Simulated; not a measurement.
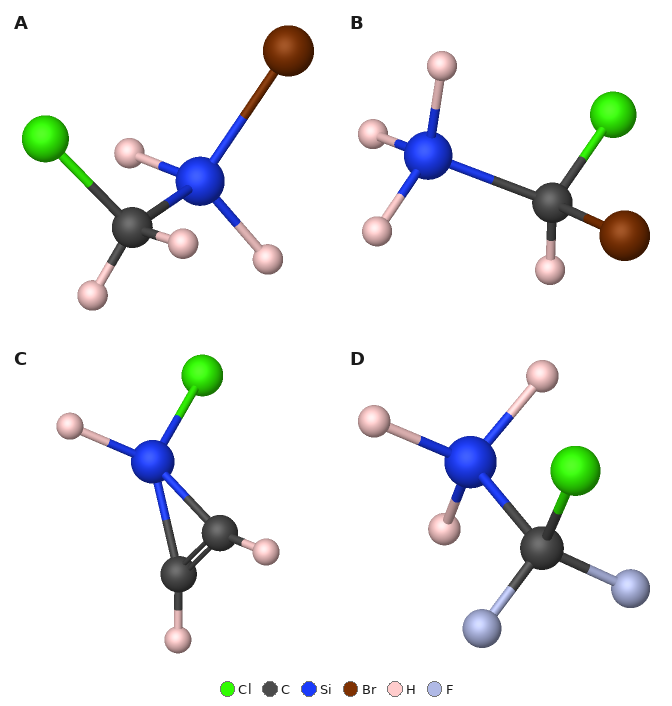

Simulated data, not a measurement (program: the program).

> Match each picture to its SMILES.
(1) Cl[SiH]1C=C1
(2) FC(F)([SiH3])Cl
(3) [SiH3][C@@H](Cl)Br
(4) ClC[SiH2]Br

A is (4), B is (3), C is (1), D is (2).

Run times: 4 timed runs behind this (inputs of 7 to 8 atoms) took 6.5 to 24 s of wall time each, on 2 to 4 threads of Arm Neoverse V1 or Arm Neoverse V2. The hosts were shared, and the program was a development build.
